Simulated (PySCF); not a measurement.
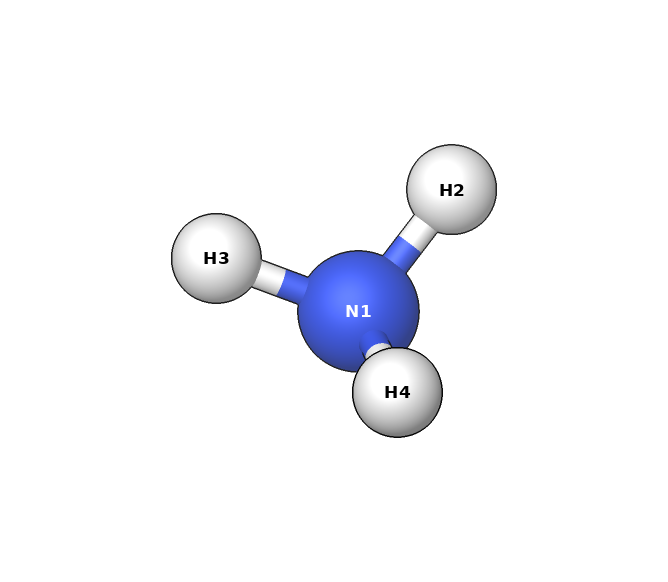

The geometry was computed by an optimisation with PBE0-D3(BJ)/def2-TZVP. No frequency run is at hand to confirm it as a minimum. Method: GIAO ωB97X-D/pcSseg-2 NMR shielding, non-relativistic, gas phase (PySCF 2.14.0), and the same with a continuum solvent (IEF-PCM, Bondi radii x 1.2, gas-phase geometry).

How do dipole (D), HOMO–LUMO gap (eV), σ(H2) (ppm), σ(N1) (ppm) change in chloroform (ε = 4.7)?

```json
{"medium": "gas phase", "dipole (D)": "1.65", "HOMO–LUMO gap (eV)": "11.93", "σ(H2) (ppm)": "31.63", "σ(N1) (ppm)": "262.2"}
{"medium": "chloroform", "dipole (D)": "1.93", "HOMO–LUMO gap (eV)": "12.23", "σ(H2) (ppm)": "31.29", "σ(N1) (ppm)": "264.5"}
```

Run times: two timed runs behind this (wB97X-D/pcSseg-2 NMR shielding; inputs of 4 atoms) took 1.1 s of wall time each, on one thread of Intel Xeon at 2.3 GHz. The hosts were shared with other jobs.
